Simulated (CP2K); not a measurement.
# How bonds meet in 80SiO₂–10CaO–10Al₂O₃ (mol %) glass

An 80SiO₂–10CaO–10Al₂O₃ (mol %) glass at 2.43 g/cm³. The cell comes from a melt at 4000 K, run with the pair potential of Pedone and co-workers (2006) and cooled to 300 K at 800 K/ps. After that cell and atoms were relaxed with PBE in CP2K.

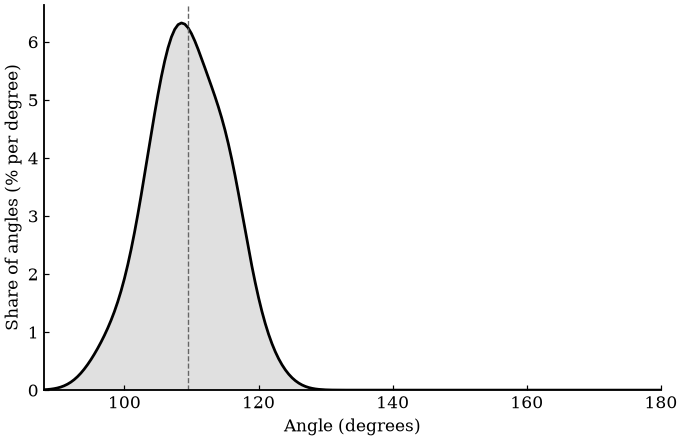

The O–Si–O angles average 109.4° with a standard deviation of 5.4°; every Si atom has four neighbours, and a regular tetrahedron has 109.5° (dashed). The curve is smoothed by 3°.

Values given without a source come from calculations.

Measured cost: 16 min on 4 MPI ranks of Arm Neoverse V2, shared host (CP2K, relaxation, PBE, CaAl2Si8O20, 62 atoms, k-mesh 1×1×1, basis DZVP-MOLOPT-SR-GTH).
